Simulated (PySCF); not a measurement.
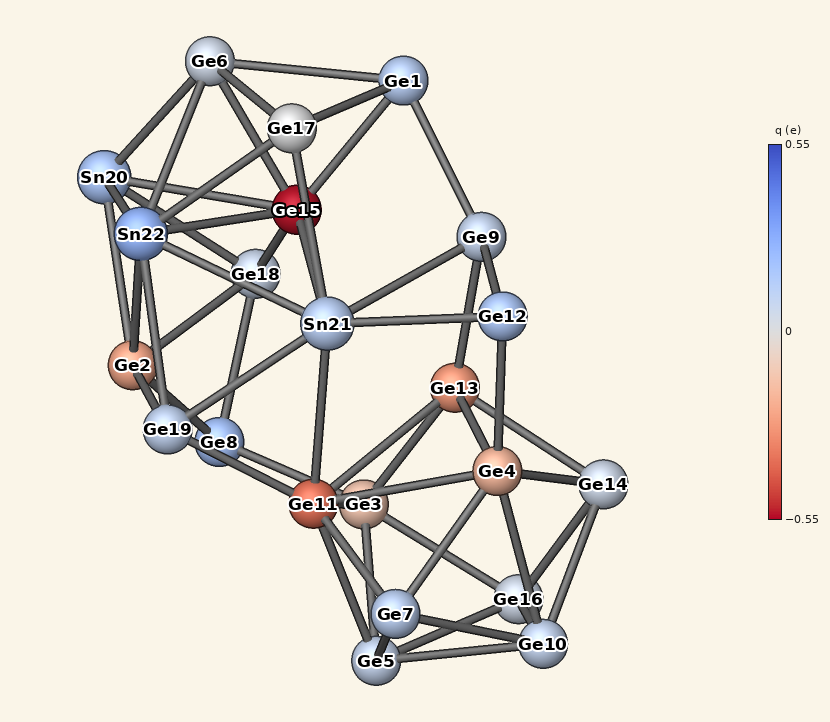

Atoms are coloured by their Mulliken charges. Computed geometry: GFN1-xTB optimisation. No frequency run is at hand to confirm it as a minimum. Properties computed with PBE0/def2-SVP, gas phase, core potentials on Sn (PySCF 2.14.0).

Question: Which atom carries the highest charge (most positive or least negative)?

Answer: Sn22 (0.24 e).

Question: And the lowest?

Answer: Ge15 (−0.53 e).

Give the Mulliken charges atom by atom.

```csv
atom,value (e)
Ge1,0.13
Ge2,−0.22
Ge3,−0.13
Ge4,−0.18
Ge5,0.08
Ge6,0.05
Ge7,0.11
Ge8,0.19
Ge9,0.08
Ge10,0.09
Ge11,−0.37
Ge12,0.16
Ge13,−0.27
Ge14,0.05
Ge15,−0.53
Ge16,0.05
Ge17,0.00
Ge18,0.07
Ge19,0.10
Sn20,0.17
Sn21,0.12
Sn22,0.24
```

Mulliken values depend strongly on the basis set and can even reverse the polarity of a bond. The geometry is semi-empirical. Around Ge, Sn such bond lengths and angles can be off by a tenth of an ångström or more and by several degrees, and values that hang on the shape move with them.

The PySCF run behind this (22 atoms in its input) needed 3.9 min of wall time on 8 threads of Arm Neoverse V2, with a peak memory of 7.1 GiB. The host was shared with other jobs.
